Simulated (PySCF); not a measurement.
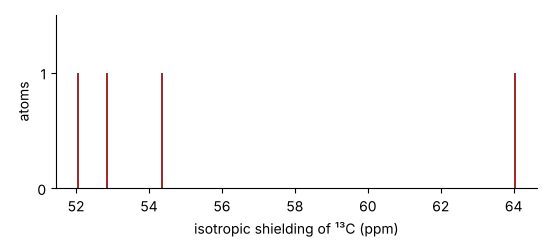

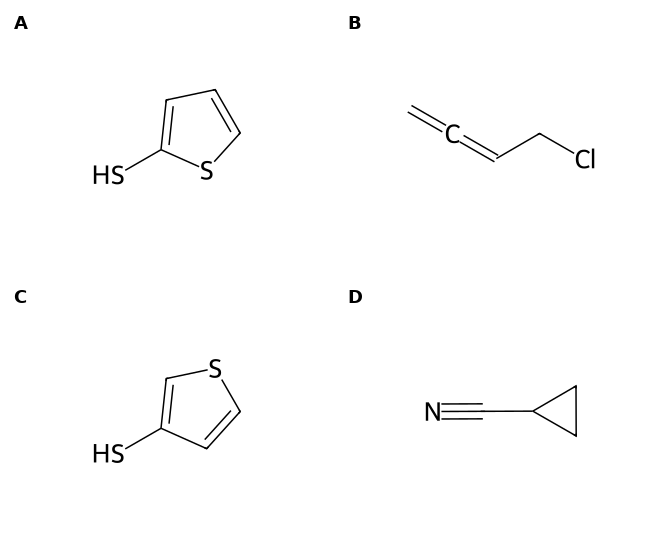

The sticks are computed shieldings of one of the molecules, for one fixed geometry (GFN2-xTB) with near-equal lines merged to their mean. Low shielding means a high chemical shift. Method: GIAO PBE0/pcSseg-1 NMR shielding, non-relativistic, gas phase (PySCF 2.14.0).

Which molecule gives this pattern?

Answer. C, `Sc1ccsc1`. Its 4 C atoms give lines at 52.0, 52.8, 54.4, 64.0 ppm.

Run times: 4 timed runs behind this (PBE0/pcSseg-1 NMR shielding; inputs of 10 atoms) needed 6.5 to 15 s of wall time each, on one thread of Intel Xeon at 2.3 GHz (where recorded). Some hosts were shared, so the times are rough.
